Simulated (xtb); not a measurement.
# Frequency calculation of AsH₃

The run: frequency calculation of AsH₃. Method and program: GFN2-xTB (xtb 6.7.1).

The geometry was optimised with GFN2-xTB.

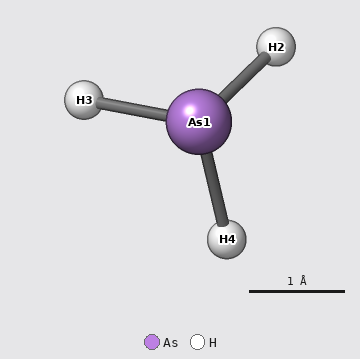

Fig. 1: The structure (ball-and-stick view, seen on its broad side; atoms are numbered from 1 in the order of the input).

## Input (mol.coord)
```
$coord
     -0.010223418334      0.010147829289      1.239679235016  as
      2.295866063330     -0.055047722010     -0.393913410678  h
     -1.097968672930      2.007777315631     -0.438775508877  h
     -1.187692869327     -1.962896320171     -0.406990315461  h
$end
```

## File xtb.inp
```
$hess
   step=0.001
$end
```

Launch command:
```bash
xtb mol.coord --hess -I xtb.inp -P 1 | tee run.log
```

## The program's output
```
* xtb version 6.7.1
   ID    Z sym.   atoms
    1   33 as     1
    2    1 h      2-4

           -------------------------------------------------
          |                Calculation Setup                |
           -------------------------------------------------

          program call               : xtb mol.coord --hess -I xtb.inp -P 1
          coordinate file            : mol.coord
          omp threads                :                     1

           -------------------------------------------------
          |                 G F N 2 - x T B                 |
           -------------------------------------------------

      * Hamiltonian:
        H0-scaling (s, p, d)           1.850000    2.230000    2.230000
        zeta-weighting                 0.500000
      * Dispersion:
        s8                             2.700000
        a1                             0.520000
        a2                             5.000000
        s9                             5.000000
      * Repulsion:
        kExp                           1.500000    1.000000
        rExp                           1.000000
      * Coulomb:
        alpha                          2.000000
        third order                    shell-resolved
        anisotropic                    true
        a3                             3.000000
        a5                             4.000000
        cn-shift                       1.200000
        cn-exp                         4.000000
        max-rad                        5.000000

          ...................................................
          :                      SETUP                      :
          :.................................................:
          :  # basis functions                  13          :
          :  # atomic orbitals                  12          :
          :  # shells                            6          :
          :  # electrons                         8          :
          :  max. iterations                   250          :
          :  Hamiltonian                  GFN2-xTB          :
          :  restarted?                      false          :
          :  GBSA solvation                  false          :
          :  PC potential                    false          :
          :  electronic temp.          300.0000000     K    :
          :  accuracy                    1.0000000          :
          :  -> integral cutoff          0.2500000E+02      :
          :  -> integral neglect         0.1000000E-07      :
          :  -> SCF convergence          0.1000000E-05 Eh   :
          :  -> wf. convergence          0.1000000E-03 e    :
          :  Broyden damping             0.4000000          :
          :  net charge                          0          :
          :  unpaired electrons                  0          :
          ...................................................

 iter      E             dE          RMSdq      gap      omega  full diag
   1     -3.8954944 -0.389549E+01  0.716E+00    6.40       0.0  T
   2     -3.8968738 -0.137943E-02  0.405E+00    6.41       1.0  T
   3     -3.8968505  0.233290E-04  0.438E-01    6.50       1.0  T
   4     -3.8971682 -0.317777E-03  0.435E-01    6.50       1.0  T
   5     -3.8972584 -0.901347E-04  0.930E-02    6.51       1.0  T
   6     -3.8972596 -0.124112E-05  0.823E-03    6.51       6.1  T
   7     -3.8972596  0.189089E-07  0.853E-03    6.51       5.9  T
   8     -3.8972597 -0.855129E-07  0.637E-04    6.51      78.5  T
   9     -3.8972597 -0.523606E-09  0.983E-05    6.51     508.4  T

   *** convergence criteria satisfied after 9 iterations ***

         #    Occupation            Energy/Eh            Energy/eV
      -------------------------------------------------------------
         1        2.0000           -0.6017581             -16.3747
         2        2.0000           -0.4413225             -12.0090
         3        2.0000           -0.4413222             -12.0090
         4        2.0000           -0.4107001             -11.1757 (HOMO)
         5                         -0.1713236              -4.6620 (LUMO)
         6                         -0.1713228              -4.6619
         7                         -0.0053656              -0.1460
         8                         -0.0053656              -0.1460
         9                         -0.0021443              -0.0583
       ...                                ...                  ...
        12                          0.7457349              20.2925
      -------------------------------------------------------------
                  HL-Gap            0.2393765 Eh            6.5138 eV
             Fermi-level           -0.2910118 Eh           -7.9188 eV

 SCC (total)                   0 d,  0 h,  0 min,  0.002 sec
 SCC setup                      ...        0 min,  0.000 sec (  4.216%)
 Dispersion                     ...        0 min,  0.000 sec (  1.161%)
 classical contributions        ...        0 min,  0.000 sec (  0.661%)
 integral evaluation            ...        0 min,  0.000 sec ( 14.544%)
 iterations                     ...        0 min,  0.001 sec ( 59.882%)
 molecular gradient             ...        0 min,  0.000 sec ( 14.023%)
 printout                       ...        0 min,  0.000 sec (  5.200%)

         :::::::::::::::::::::::::::::::::::::::::::::::::::::
         ::                     SUMMARY                     ::
         :::::::::::::::::::::::::::::::::::::::::::::::::::::
         :: total energy              -3.880163426242 Eh    ::
         :: gradient norm              0.000002230661 Eh/a0 ::
         :: HOMO-LUMO gap              6.513766678126 eV    ::
         ::.................................................::
         :: SCC energy                -3.897259666501 Eh    ::
         :: -> isotropic ES           -0.000826857284 Eh    ::
         :: -> anisotropic ES          0.000330223108 Eh    ::
         :: -> anisotropic XC          0.001159940396 Eh    ::
         :: -> dispersion             -0.000980391328 Eh    ::
         :: repulsion energy           0.017096240259 Eh    ::
         :: add. restraining           0.000000000000 Eh    ::
         :: total charge              -0.000000000000 e     ::
         :::::::::::::::::::::::::::::::::::::::::::::::::::::

           -------------------------------------------------
          |                Numerical Hessian                |
           -------------------------------------------------
step length          :   0.00100
SCC accuracy         :   0.30000
Hessian scale factor :   1.00000
frozen atoms in %    :   0.00000    0
RMS gradient         :   0.00000
estimated CPU  time      0.00 min

writing file <hessian>.

 projected vibrational frequencies (cm⁻¹)
eigval :       -0.00    -0.00    -0.00    -0.00     0.00     0.00
eigval :     1002.16  1030.99  1031.39  1966.71  1967.26  1977.63
           -------------------------------------------------
          |                Property Printout                |
           -------------------------------------------------

    * Orbital Energies and Occupations

         #    Occupation            Energy/Eh            Energy/eV
      -------------------------------------------------------------
         1        2.0000           -0.6017588             -16.3747
         2        2.0000           -0.4413229             -12.0090
         3        2.0000           -0.4413226             -12.0090
         4        2.0000           -0.4107007             -11.1757 (HOMO)
         5                         -0.1713241              -4.6620 (LUMO)
         6                         -0.1713233              -4.6619
         7                         -0.0053660              -0.1460
         8                         -0.0053660              -0.1460
         9                         -0.0021447              -0.0584
        10                          0.2933864               7.9835
        11                          0.7457317              20.2924
        12                          0.7457346              20.2925
Molecule has the following symmetry elements: (C3) 3*(sigma)
It seems to be the C3v point group
      -------------------------------------------------------------
                  HL-Gap            0.2393766 Eh            6.5138 eV
             Fermi-level           -0.2910124 Eh           -7.9188 eV

     #   Z          covCN         q      C6AA      α(0)
     1  33 as       2.916     0.086   211.773    26.669
     2   1 h        0.972    -0.029     3.594     2.962
     3   1 h        0.972    -0.029     3.594     2.962
     4   1 h        0.972    -0.029     3.594     2.962

 Mol. C6AA /au·bohr⁶  :        407.998430
 Mol. C8AA /au·bohr⁸  :      21702.881376
 Mol. α(0) /au        :         35.556280

Wiberg/Mayer (AO) data.
largest (>0.10) Wiberg bond orders for each atom

 ---------------------------------------------------------------------------
     #   Z sym  total        # sym  WBO       # sym  WBO       # sym  WBO
 ---------------------------------------------------------------------------
     1  33 as   2.983 --     4 h    0.994     2 h    0.994     3 h    0.994
     2   1 h    0.999 --     1 as   0.994
     3   1 h    0.999 --     1 as   0.994
     4   1 h    0.999 --     1 as   0.994
 ---------------------------------------------------------------------------

Topologies differ in total number of bonds
Writing topology from bond orders to xtbtopo.mol

molecular dipole:
                 x           y           z       tot (Debye)
 q only:       -0.001       0.001       0.141
   full:        0.001      -0.001      -0.139       0.353
molecular quadrupole (traceless):
                xx          xy          yy          xz          yz          zz
 q only:       -0.171      -0.000      -0.171      -0.004       0.004       0.342
  q+dip:        0.081       0.000       0.081       0.002      -0.002      -0.163
   full:        0.572       0.000       0.572       0.014      -0.014      -1.143

           -------------------------------------------------
          |               Frequency Printout                |
           -------------------------------------------------
 projected vibrational frequencies (cm⁻¹)
eigval :       -0.00    -0.00    -0.00    -0.00     0.00     0.00
eigval :     1002.16  1030.99  1031.39  1966.71  1967.26  1977.63
 reduced masses (amu)
   1:  2.81   2:  1.92   3: 70.39   4: 72.70   5: 72.51   6:  1.72   7:  3.03   8:  1.51
   9:  1.51  10:  1.94  11:  1.94  12:  1.85
 IR intensities (km·mol⁻¹)
   1:  1.02   2:  0.92   3:  0.03   4:  0.02   5:  0.01   6:  0.63   7:245.97   8: 98.24
   9: 93.56  10:863.91  11:862.02  12:336.67
 Raman intensities (Ä⁴*amu⁻¹)
   1:  0.00   2:  0.00   3:  0.00   4:  0.00   5:  0.00   6:  0.00   7:  0.00   8:  0.00
   9:  0.00  10:  0.00  11:  0.00  12:  0.00
 output can be read by thermo (or use thermo option).
 writing <g98.out> molden fake output.
 recommended (thermochemical) frequency scaling factor: 1.0
           -------------------------------------------------
          |             Thermodynamic Functions             |
           -------------------------------------------------

c3v symmetry found (for desy threshold:  0.10E+00) used in thermo

          ...................................................
          :                      SETUP                      :
          :.................................................:
          :  # frequencies                           6      :
          :  # imaginary freq.                       0      :
          :  linear?                             false      :
          :  only rotor calc.                    false      :
          :  symmetry                              c3v      :
          :  rotational number                       3      :
          :  scaling factor                  1.0000000      :
          :  rotor cutoff                   50.0000000 cm⁻¹ :
          :  imag. cutoff                  -20.0000000 cm⁻¹ :
          :.................................................:

    mode    ω/cm⁻¹     T·S(HO)/kcal·mol⁻¹    T·S(FR)/kcal·mol⁻¹   T·S(vib)
   ------------------------------------------------------------------------
   ------------------------------------------------------------------------

   temp. (K)  partition function   enthalpy   heat capacity  entropy
                                   cal/mol     cal/K/mol   cal/K/mol   J/K/mol
 298.15  VIB   1.02                   65.154      1.103      0.262
         ROT   239.                  888.752      2.981     13.865
         INT   244.                  953.906      4.084     14.127
         TR   0.666E+27             1481.254      4.968     38.958
         TOT                        2435.1602     9.0525    53.0850   222.1076

       T/K    H(0)-H(T)+PV         H(T)/Eh          T*S/Eh         G(T)/Eh
   ------------------------------------------------------------------------
    298.15    0.388067E-02    0.243298E-01    0.252224E-01   -0.892560E-03
   ------------------------------------------------------------------------

         :::::::::::::::::::::::::::::::::::::::::::::::::::::
         ::                  THERMODYNAMIC                  ::
         :::::::::::::::::::::::::::::::::::::::::::::::::::::
         :: total free energy          -3.881055986005 Eh   ::
         ::.................................................::
         :: total energy               -3.880163426252 Eh   ::
         :: zero point energy           0.020449162906 Eh   ::
         :: G(RRHO) w/o ZPVE           -0.021341722659 Eh   ::
         :: G(RRHO) contrib.           -0.000892559754 Eh   ::
         :::::::::::::::::::::::::::::::::::::::::::::::::::::

           -------------------------------------------------
          | TOTAL ENERGY               -3.880163426252 Eh   |
          | TOTAL ENTHALPY             -3.855833588622 Eh   |
          | TOTAL FREE ENERGY          -3.881055986005 Eh   |
          | GRADIENT NORM               0.000002224511 Eh/α |
          | HOMO-LUMO GAP               6.513768700283 eV   |
           -------------------------------------------------

------------------------------------------------------------------------
------------------------------------------------------------------------
 total:
 *  cpu-time:     0 d,  0 h,  0 min,  0.047 sec
 * ratio c/w:     0.991 speedup
 SCF:
 *  cpu-time:     0 d,  0 h,  0 min,  0.002 sec
 * ratio c/w:     0.999 speedup
 analytical hessian:
 *  cpu-time:     0 d,  0 h,  0 min,  0.025 sec
 * ratio c/w:     0.992 speedup
```

## File vibspectrum
```
$vibrational spectrum
#  mode     symmetry     wave number   IR intensity    selection rules
#                         cm**(-1)      (km*mol⁻¹)        IR
     1                      -0.00         0.00000          -
     2                      -0.00         0.00000          -
     3                      -0.00         0.00000          -
     4                      -0.00         0.00000          -
     5                       0.00         0.00000          -
     6                       0.00         0.00000          -
     7        a           1002.16       245.96782         YES
     8        a           1030.99        98.24262         YES
     9        a           1031.39        93.56327         YES
    10        a           1966.71       863.91003         YES
    11        a           1967.26       862.02311         YES
    12        a           1977.63       336.66542         YES
$end
```

## Standard error
```
normal termination of xtb
```

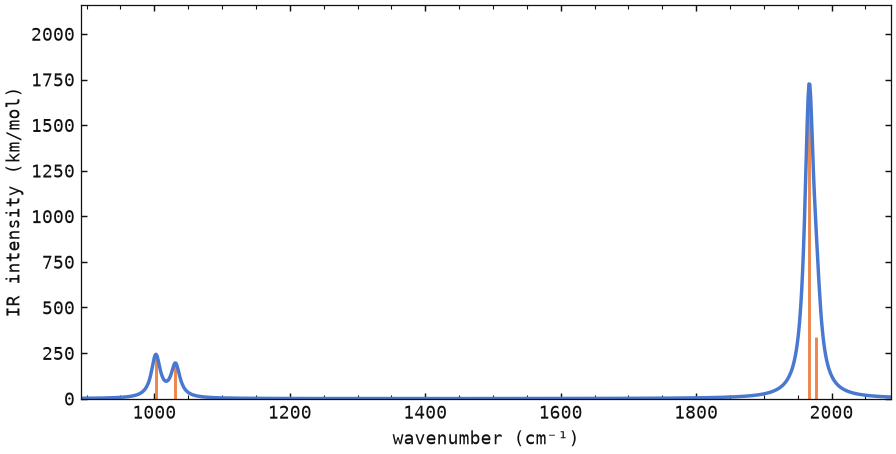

Fig. 2: Harmonic infrared spectrum, unscaled: sticks (degenerate modes added up, dark ones marked on the axis) with a Lorentzian envelope of 16 cm⁻¹ full width, scaled to the tallest stick. 6 modes from 1002 to 1978 cm⁻¹, none imaginary. The strongest line is at 1967 cm⁻¹ (1726 km/mol). All modes, in cm⁻¹ (km/mol): 1002 (246), 1031 (98), 1031 (94), 1967 (864), 1967 (862), 1978 (337).

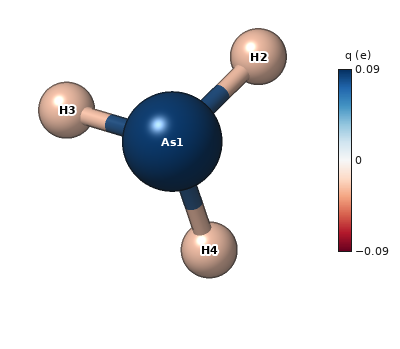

Fig. 3: Mulliken charges, as the colour of each atom (ball-and-stick view, seen on its broad side; atoms are numbered from 1 in the order of the input). By element: As +0.09 and H −0.03 e.

## Results in brief

- outcome: converged
- electrons treated: 8
- total energy: −3.880163 hartree
- dispersion energy: −0.000980 hartree
- basis functions: 13
- HOMO: −11.18 eV
- LUMO: −4.66 eV
- zero-point energy: 0.020449 hartree
- dipole moment: 0.35 D
- wavenumbers, lowest and highest: 1002 and 1978 cm⁻¹
- hardware: 1 thread of Intel Xeon @ 2.70GHz, 189 GiB of memory available, shared host
- peak memory: 0.072 GiB

## Notes

Settings noted for this run: method = gfn2-xtb; task = frequencies; x = {"hess_step": 0.001}; geo = {"prev": "A"}.
